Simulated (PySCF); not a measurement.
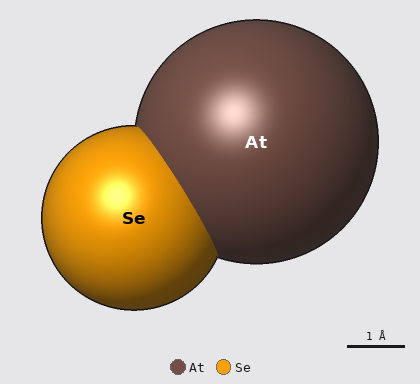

A diatomic species, drawn at its LDA/def2-SVP (UKS) bond length. The species is neutral and a spin doublet. Singly occupied orbitals: π↑. Program: PySCF 2.14.0; At def2-SVP with ECP60, Se def2-SVP; scalar-relativistic core potentials.

Give the equilibrium distance, the harmonic wavenumber and the dissociation energy to ground-configuration atoms with HF/def2-SVP (UHF); LDA/def2-SVP (UKS).

The species is SeAt.

```json
{"level": "HF/def2-SVP (UHF)", "r_e (Å)": "2.609", "ω_e (cm⁻¹)": "219", "D_e (eV)": "0.42"}
{"level": "LDA/def2-SVP (UKS)", "r_e (Å)": "2.547", "ω_e (cm⁻¹)": "246", "D_e (eV)": "3.00"}
```
